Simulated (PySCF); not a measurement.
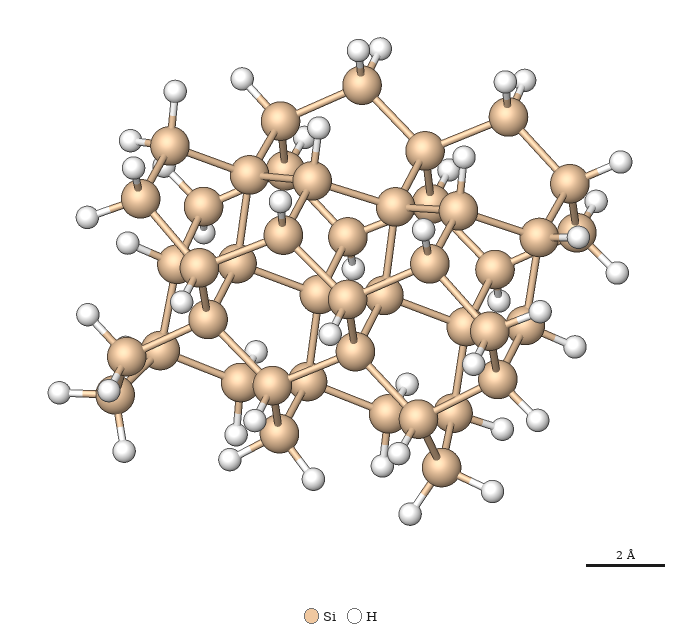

Fig. 1: The input geometry (ball-and-stick view, seen at a tilt). Bond lengths as drawn: H–Si 1.47 to 1.48 Å and Si–Si 2.35 to 2.44 Å.

**NMR shielding calculation of Si43H46**

The run: NMR shielding calculation of Si43H46. Method and program: GIAO KT3/pcSseg-1 NMR shielding, non-relativistic, gas phase (PySCF 2.14.0).

The geometry comes from this level: GFN1-xTB. Figures and captions count atoms from 1; the log counts them from 0 in places.

**The program's output**
```
start: PBE on a coarse grid of 91480 points
cycle   1  E = -12469.4853579038  dE =  2.527e+00  |g| = 5.377e-01  |ddm| = 1.056e+01
cycle   2  E = -12469.4835871259  dE =  1.771e-03  |g| = 4.803e-01  |ddm| = 1.459e+00
cycle   3  E = -12469.4722505064  dE =  1.134e-02  |g| = 4.713e-01  |ddm| = 2.151e+00
cycle   4  E = -12469.5511588096  dE = -7.891e-02  |g| = 9.692e-02  |ddm| = 1.348e+00
cycle   5  E = -12469.5545451603  dE = -3.386e-03  |g| = 2.811e-02  |ddm| = 2.858e-01
cycle   6  E = -12469.5546907490  dE = -1.456e-04  |g| = 1.945e-02  |ddm| = 1.099e-01
cycle   7  E = -12469.5548429653  dE = -1.522e-04  |g| = 4.624e-03  |ddm| = 5.542e-02
final grid: 668358 points
cycle   8  E = -12575.9922259626  dE = -2.303e-01  |g| = 7.901e-01  |ddm| = 2.379e+00
cycle   9  E = -12576.0162224616  dE = -2.400e-02  |g| = 3.693e-01  |ddm| = 1.132e+00
cycle  10  E = -12576.0229430803  dE = -6.721e-03  |g| = 7.969e-02  |ddm| = 4.940e-01
cycle  11  E = -12576.0253508319  dE = -2.408e-03  |g| = 2.247e-02  |ddm| = 2.482e-01
cycle  12  E = -12576.0255347320  dE = -1.839e-04  |g| = 5.706e-03  |ddm| = 6.408e-02
cycle  13  E = -12576.0255482757  dE = -1.354e-05  |g| = 2.979e-03  |ddm| = 1.951e-02
cycle  14  E = -12576.0255464444  dE =  1.831e-06  |g| = 1.270e-03  |ddm| = 1.038e-02
cycle  15  E = -12576.0255499842  dE = -3.540e-06  |g| = 4.859e-04  |ddm| = 4.346e-03
cycle  16  E = -12576.0255464215  dE =  3.563e-06  |g| = 1.626e-04  |ddm| = 1.408e-03
cycle  17  E = -12576.0255475683  dE = -1.147e-06  |g| = 4.129e-05  |ddm| = 4.745e-04
converged SCF energy = -12576.0255475683

GIAO shielding tensors (ppm)
atom      isotropic    diamagn.    paramagn.     s11        s22        s33       span
  0 Si     481.205     883.209    -402.004    468.176    484.294    491.145     22.969
  1 Si     472.242     885.076    -412.834    462.536    472.261    481.930     19.394
  2 Si     465.234     884.041    -418.807    439.304    464.095    492.303     52.999
  3 Si     462.854     882.990    -420.136    441.162    456.608    490.792     49.630
  4 Si     464.926     881.831    -416.905    459.116    467.090    468.573      9.457
  5 Si     468.541     878.380    -409.838    461.267    468.021    476.337     15.070
  6 Si     473.538     883.244    -409.706    457.236    460.358    503.021     45.785
  7 Si     463.914     882.383    -418.469    445.716    455.010    491.017     45.301
  8 Si     471.605     884.433    -412.828    460.269    463.331    491.215     30.947
  9 Si     477.699     881.258    -403.559    467.167    478.693    487.236     20.069
 10 Si     465.096     883.002    -417.906    456.135    461.804    477.349     21.214
 11 Si     470.808     884.181    -413.373    448.726    464.485    499.213     50.487
 12 Si     464.722     884.818    -420.096    440.037    448.850    505.279     65.242
 13 Si     473.327     883.317    -409.990    453.871    479.701    486.409     32.539
 14 Si     468.471     882.934    -414.463    439.966    475.785    489.662     49.695
 15 Si     473.614     880.544    -406.930    450.144    481.380    489.317     39.173
 16 Si     473.584     879.716    -406.132    458.387    475.736    486.630     28.244
 17 Si     461.154     882.709    -421.554    455.516    458.582    469.365     13.849
 18 Si     466.979     875.648    -408.669    449.999    471.053    479.883     29.885
 19 Si     460.449     881.937    -421.488    446.452    461.847    473.047     26.595
 20 Si     464.109     882.417    -418.308    438.562    462.011    491.753     53.191
 21 Si     464.445     884.047    -419.602    454.493    463.556    475.287     20.793
 22 Si     467.302     882.639    -415.337    452.881    472.478    476.545     23.664
 23 Si     459.627     878.339    -418.712    449.719    459.481    469.681     19.961
 24 Si     466.096     872.572    -406.476    451.272    469.299    477.719     26.447
 25 Si     471.594     881.815    -410.222    440.339    480.368    494.074     53.736
 26 Si     458.533     883.007    -424.474    431.159    459.497    484.943     53.784
 27 Si     461.158     882.788    -421.630    447.214    457.504    478.756     31.543
 28 Si     471.260     880.650    -409.390    442.143    478.413    493.225     51.082
 29 Si     464.679     884.589    -419.910    436.261    466.406    491.371     55.110
 30 Si     471.722     883.009    -411.288    457.524    471.615    486.026     28.502
 31 Si     464.703     882.303    -417.600    438.664    463.974    491.471     52.807
 32 Si     473.151     883.974    -410.823    452.850    465.971    500.631     47.782
 33 Si     474.314     884.743    -410.428    466.148    469.589    487.206     21.058
 34 Si     463.844     882.190    -418.346    436.376    465.240    489.917     53.541
 35 Si     469.702     876.523    -406.822    452.801    470.036    486.267     33.466
 36 Si     470.281     881.311    -411.030    457.584    473.092    480.167     22.583
 37 Si     467.755     883.546    -415.792    463.689    468.350    471.225      7.535
 38 Si     468.333     882.153    -413.820    455.128    472.104    477.767     22.639
 39 Si     468.886     883.262    -414.376    436.751    481.953    487.955     51.205
 40 Si     464.550     882.628    -418.078    456.488    466.411    470.753     14.265
 41 Si     465.713     880.159    -414.445    458.888    467.858    470.394     11.507
 42 Si     471.125     881.078    -409.952    445.307    481.837    486.232     40.925
 43 H       27.971      32.320      -4.350     23.333     25.300     35.280     11.947
 44 H       27.624      34.674      -7.050     24.790     25.394     32.687      7.897
 45 H       27.898      30.602      -2.704     23.927     24.511     35.256     11.329
 46 H       27.969      30.683      -2.713     24.074     25.843     33.991      9.916
 47 H       27.786      31.515      -3.729     24.919     26.178     32.262      7.343
 48 H       28.101      30.560      -2.459     23.114     25.630     35.558     12.444
 49 H       27.911      32.256      -4.345     23.399     27.374     32.961      9.562
 50 H       28.238      29.971      -1.734     23.640     25.854     35.219     11.580
 51 H       27.958      29.759      -1.801     23.997     26.103     33.774      9.777
 52 H       27.791      28.028      -0.236     23.286     24.438     35.650     12.364
 53 H       27.875      30.670      -2.795     23.234     24.450     35.941     12.708
 54 H       27.777      32.812      -5.035     23.507     24.837     34.987     11.480
 55 H       28.018      29.580      -1.563     23.990     24.528     35.534     11.545
 56 H       27.812      30.496      -2.684     23.482     25.693     34.260     10.778
 57 H       28.017      30.744      -2.727     23.336     25.848     34.866     11.530
 58 H       27.877      31.840      -3.964     23.751     26.459     33.420      9.669
 59 H       27.945      32.838      -4.892     24.290     25.148     34.399     10.109
 60 H       27.961      30.632      -2.671     24.059     24.621     35.202     11.143
 61 H       27.801      31.238      -3.437     23.564     25.487     34.352     10.788
 62 H       27.895      33.853      -5.958     23.629     25.824     34.231     10.602
 63 H       27.579      31.717      -4.139     23.295     26.242     33.199      9.904
 64 H       27.468      33.329      -5.861     24.955     25.325     32.124      7.169
 65 H       27.697      31.547      -3.850     25.103     26.026     31.964      6.861
 66 H       28.107      30.792      -2.685     23.075     25.540     35.705     12.630
 67 H       27.642      32.500      -4.858     23.090     24.396     35.439     12.349
 68 H       27.494      34.171      -6.676     23.303     25.155     34.024     10.722
 69 H       27.968      32.090      -4.122     24.445     24.867     34.592     10.146
 70 H       27.795      31.276      -3.481     23.596     25.226     34.563     10.967
 71 H       27.753      30.864      -3.111     23.294     25.971     33.994     10.700
 72 H       27.686      31.634      -3.948     23.910     24.439     34.709     10.799
 73 H       27.939      33.775      -5.836     24.095     25.915     33.807      9.712
 74 H       27.951      34.423      -6.472     23.649     26.269     33.935     10.286
 75 H       27.850      33.384      -5.534     23.394     26.848     33.307      9.913
 76 H       27.783      30.908      -3.125     24.343     25.365     33.640      9.297
 77 H       28.048      30.911      -2.863     23.741     25.419     34.983     11.242
 78 H       27.580      34.070      -6.490     21.984     25.740     35.018     13.034
 79 H       27.725      31.100      -3.376     22.915     23.712     36.547     13.632
 80 H       27.751      31.556      -3.805     24.781     24.997     33.473      8.692
 81 H       27.999      31.543      -3.544     23.626     25.401     34.969     11.343
 82 H       27.638      31.701      -4.063     23.267     24.531     35.115     11.849
 83 H       27.445      33.421      -5.976     23.712     25.227     33.396      9.684
 84 H       27.836      31.246      -3.410     23.455     25.059     34.994     11.539
 85 H       28.007      30.713      -2.706     24.041     24.987     34.994     10.953
 86 H       27.540      33.146      -5.606     22.813     25.361     34.445     11.631
 87 H       27.377      34.210      -6.832     24.257     25.086     32.789      8.533
 88 H       27.866      33.334      -5.469     23.823     26.117     33.658      9.835
```

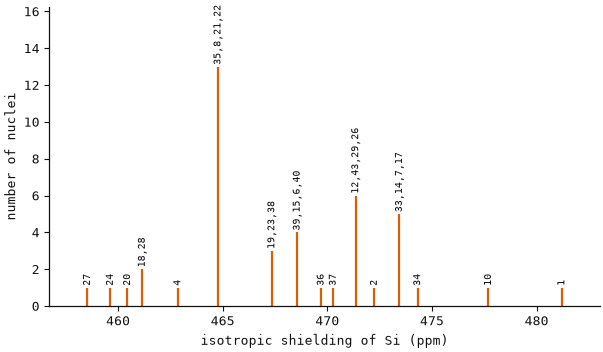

Fig. 2: Isotropic shieldings of the silicon nuclei in this fixed geometry, labelled by atom number; shielding grows to the right, so chemical shift grows to the left. The least shielded is Si27 (458.5 ppm), the most shielded Si1 (481.2 ppm).

This output came from the following input.

**The input**
```
{"job": {"kind": "nmr", "xc": "KT3", "basis": "pcSseg-1", "pop": false}, "charge": 0, "multiplicity": 1}
Si    -2.803661    -0.126908    -3.923970
Si    -4.677311    -1.320974    -0.747304
Si    -4.724716    -1.211198    -3.108758
Si    -2.821240    -4.597193    -0.592433
Si    -2.782709    -0.125180     2.573170
Si    -2.790349    -0.122515     0.139110
Si    -4.700749    -1.279727     3.353254
Si    -5.258072    -3.370659     2.445053
Si    -4.782528    -3.520202     0.141733
Si    -2.796787     2.129113    -0.747161
Si    -2.735928     2.111750    -3.141740
Si    -4.716960     3.267361     2.494426
Si    -4.688146     3.246214     0.143331
Si    -2.826352     2.138835     3.338676
Si     5.065836    -0.073977    -3.955599
Si     1.164242    -0.107900    -3.861483
Si     3.152979    -1.243645    -0.723832
Si     3.151192    -1.173225    -3.122583
Si    -0.813132    -1.240966    -0.708058
Si    -0.824575    -1.163384    -3.113774
Si     1.166120    -4.586388    -0.636623
Si     5.046708     0.004717     2.568870
Si     5.015131    -0.023794     0.180227
Si     1.194590    -0.129065     2.554194
Si     1.173547    -0.119366     0.113624
Si     3.169053    -1.259112     3.297730
Si     3.561375    -3.413590     2.414098
Si     3.119169    -3.491203     0.095103
Si    -0.790864    -1.240992     3.271861
Si    -0.811961    -3.449311     2.450454
Si    -0.821337    -3.524686     0.074180
Si     3.140640     3.231751    -3.940230
Si     5.028640     2.151930    -0.779326
Si     5.080428     2.144421    -3.157493
Si    -0.810775     3.231510    -3.914040
Si     1.158185     2.158488    -0.724307
Si     1.168358     2.179524    -3.149130
Si     3.117899     3.270531     2.539439
Si     3.118120     3.221877     0.155613
Si     5.041370     2.212268     3.393792
Si    -0.835345     3.162472     2.556245
Si    -0.831193     3.149991     0.166896
Si     1.171243     2.148167     3.303570
H     -2.765580    -0.131390    -5.399741
H     -5.866538    -0.582155    -0.268937
H     -5.958945    -0.563117    -3.572529
H     -4.876068    -2.551085    -3.694782
H     -2.876810    -4.706392    -2.059195
H     -2.781071    -6.013668    -0.204740
H     -5.858485    -0.405080     3.094958
H     -4.705648    -1.294495     4.822290
H     -4.731453    -4.490206     3.234054
H     -6.707222    -3.562868     2.618282
H     -5.913849    -4.213176    -0.512445
H     -3.941768     2.826657    -3.608064
H     -4.776378     4.645589     3.002469
H     -5.971792     2.714835     3.022990
H     -4.756880     4.609129    -0.402849
H     -5.919566     2.666915    -0.412454
H     -2.824921     2.121712     4.814436
H      5.112176    -0.133506    -5.423657
H      6.293494    -0.800560    -3.601177
H      1.158559    -0.102153    -5.338525
H      3.136734    -2.571143    -3.599074
H     -0.797005    -2.562273    -3.588348
H      1.193710    -4.710273    -2.101735
H      1.163574    -5.998684    -0.231436
H      6.279282    -0.694104     2.987916
H      6.230307    -0.737213    -0.263097
H      3.115836    -1.297164     4.772445
H      4.999553    -3.681871     2.587968
H      2.987661    -4.517600     3.188275
H      4.262797    -4.183844    -0.536413
H     -0.783354    -1.279953     4.746813
H     -1.955166    -4.197821     2.998141
H      0.304486    -4.232377     3.000609
H      3.138480     4.655979    -3.578030
H      3.098446     3.318628    -5.407001
H      6.229046     2.855511    -0.282640
H      6.296786     2.856995    -3.595186
H     -0.821671     4.652741    -3.539972
H     -0.796127     3.326729    -5.380682
H      3.049518     4.685328     2.954531
H      3.081747     4.622212    -0.311295
H      6.276384     2.931806     3.053269
H      5.083116     2.241183     4.861997
H     -0.815919     4.580570     2.966017
H     -0.829856     4.560895    -0.269957
H      1.179194     2.114058     4.779243
```

The first line tells a small driver script what to run in PySCF; the rest is the geometry in Å.

Launched with:
```bash
OMP_NUM_THREADS=8 python <driver script> task.json out
```

**Key numbers**

| quantity | value |
| --- | --- |
| outcome | converged |
| total energy | −12576.025548 hartree |
| HOMO | −5.78 eV |
| LUMO | −2.64 eV |
| dipole moment | 0.48 D |
| isotropic shielding, Si | 458.5 to 481.2 ppm |
| isotropic shielding, H | 27.4 to 28.2 ppm |
| hardware | 8 CPU threads, shared host |
| wall time | 1.7 min (CPU time 9.5 min) |
| peak memory | 5.5 GiB |

Hardware: 8 threads of Arm Neoverse V1. The machine was shared with other jobs.
